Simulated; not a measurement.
# Band structure of 1T-SiO₂ monolayer in an electric field

1T-SiO₂ monolayer, a = 2.688 Å in the plane. Calculated with the PBE functional (a plane-wave cutoff of 420 eV and 24 × 24 × 1 k-points). The field stands at right angles to the layer. Each panel has its zero at its own valence-band top.

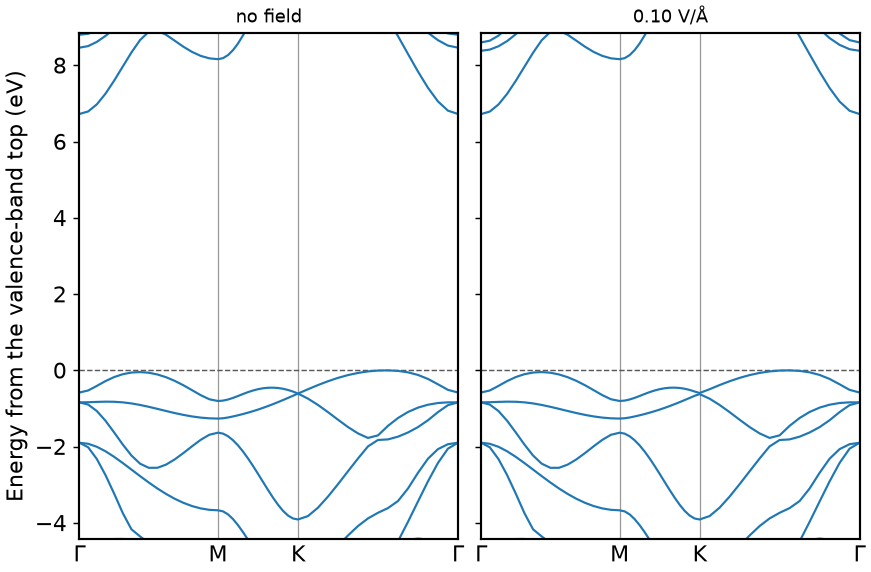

```
   field  gap on the path (eV)  smallest vertical gap (eV)                                     valence top  conduction bottom
no field                  6.72                        7.31  between Γ and K (about 44 % of the way from Γ)                  Γ
0.10 V/Å                  6.72                        7.30  between Γ and K (about 44 % of the way from Γ)                  Γ
```

The gap on this path changes by less than 0.01 eV. PBE as a rule gives too small a gap, so the measured one is probably larger.

Run times and hardware (PBE-D3(BJ), SiO2, 3 atoms, k-mesh 24×24×1, cutoff 420 eV), all on 2 threads of Arm Neoverse V2, shared host:

| run | wall time |
| --- | --- |
| SCF, bands and DOS | 9 s |
| SCF and bands | 11 s |
